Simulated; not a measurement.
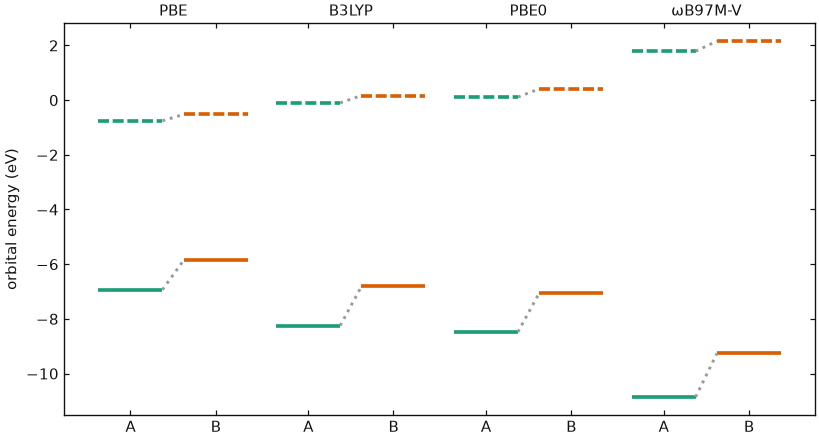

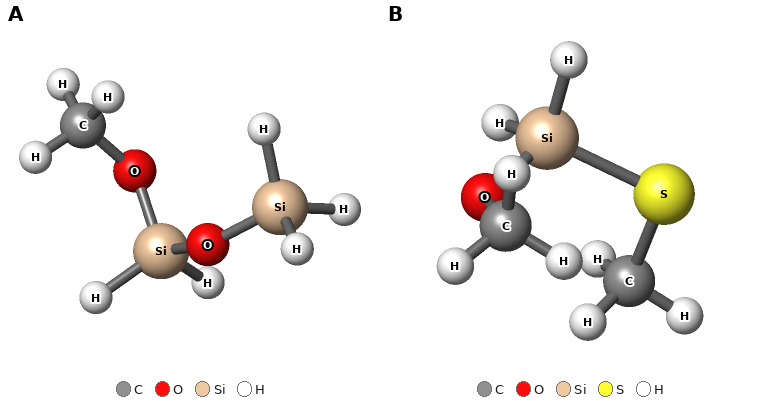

One change: A, CH₈O₂Si₂ (SMILES CO[SiH2]O[SiH3]), becomes B, C₂H₈OSSi (SMILES CO[SiH2]SC). SiH₃O (bound through O) on Si is replaced by CH₃S (bound through S). HOMO (solid) and LUMO (dashed) computed in def2-TZVPP at PBE0-D4/def2-TZVP geometries, both minima by their frequencies, gas phase. Empty levels above zero depend strongly on the basis.

**What does the change do to HOMO and LUMO?**

PBE: the HOMO rises by 1.08 eV, the LUMO rises by 0.24 eV, and the separation goes from 6.18 to 5.33 eV. B3LYP: the HOMO rises by 1.43 eV, the LUMO rises by 0.27 eV, and the separation goes from 8.15 to 6.98 eV. PBE0: the HOMO rises by 1.42 eV, the LUMO rises by 0.29 eV, and the separation goes from 8.59 to 7.47 eV. ωB97M-V: the HOMO rises by 1.59 eV, the LUMO rises by 0.37 eV, and the separation goes from 12.65 to 11.42 eV.

**Do the functionals agree on the effect?**

They agree on the direction for both levels; the HOMO shift lies between 1.08 and 1.59 eV and the LUMO shift between 0.24 and 0.37 eV, while the separations themselves differ by up to 6.5 eV between functionals.

Caveats: one conformer of each flexible molecule.
